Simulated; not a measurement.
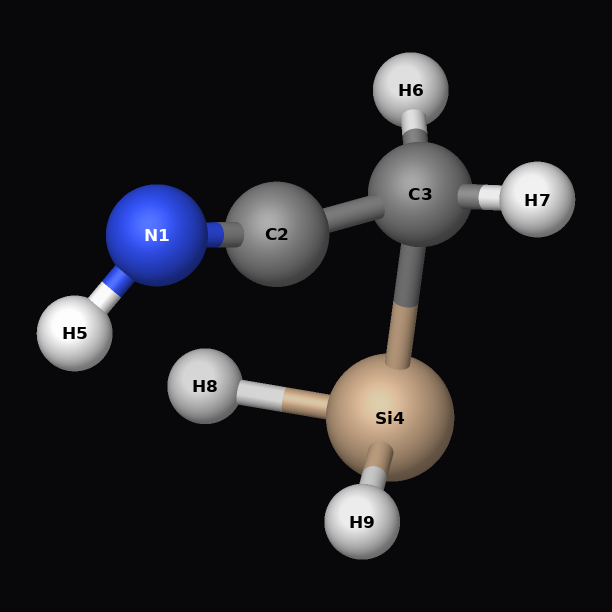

Atoms carry their numbers in the input. The geometry was computed by an optimisation with PBE0-D4/def2-TZVP. No frequency run is at hand to confirm it as a minimum.

Give these bond angles: C2–N1–H5, N1–C2–C3, C2–C3–Si4, C2–C3–H6, Si4–C3–H6, C3–Si4–H8.

| angle | degrees |
| --- | --- |
| C2–N1–H5 | 120.0 |
| N1–C2–C3 | 165.2 |
| C2–C3–Si4 | 87.3 |
| C2–C3–H6 | 116.1 |
| Si4–C3–H6 | 109.0 |
| C3–Si4–H8 | 94.3 |

Timing: the PBE0-D4/def2-TZVP run behind this (9 atoms in its input) took 38 s of wall time on 2 threads of Arm Neoverse V2. The host was shared with other jobs. The program was a development build.
